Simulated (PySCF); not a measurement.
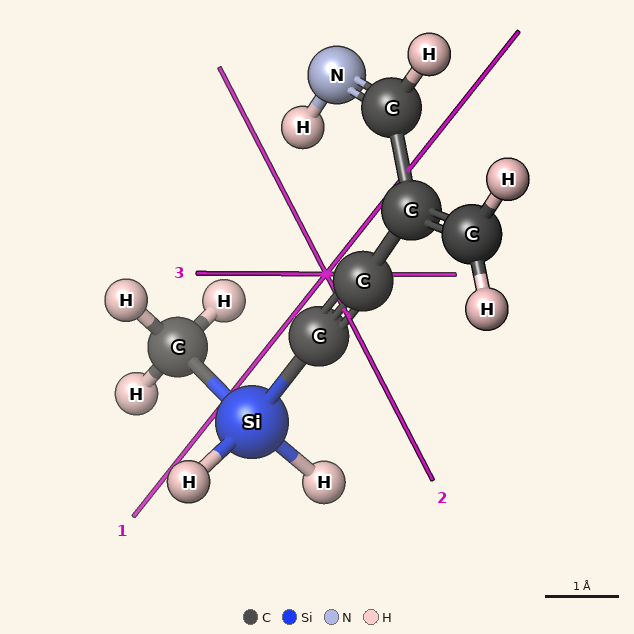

The three principal axes of inertia are drawn and numbered. Atoms fade into the background with distance from the viewer. The computed structure is the end point of a GFN2-xTB optimisation. No frequency run is at hand to confirm it as a minimum. Masses are those of the most abundant isotopes; constants are for the rigid equilibrium geometry.

Question: Which line is the a axis (least moment of inertia), which b and which c?

Answer: a is line 1, b is line 2, c is line 3; the moments are 160, 653, 804 u Å².

Question: Classify the rotor and give the rotational constants (MHz).

Answer: An asymmetric top (Cs): A = 3154, B = 774, C = 629 MHz. Ray's parameter κ is −0.88, close to the prolate limit.

Cost: the TDDFT CAM-B3LYP/def2-SVPD run behind this (17 atoms in its input) took 2.4 min of wall time on one thread of Intel Xeon at 2.5 GHz, with a peak memory of 1 GiB. The host was shared, so the time is rough.
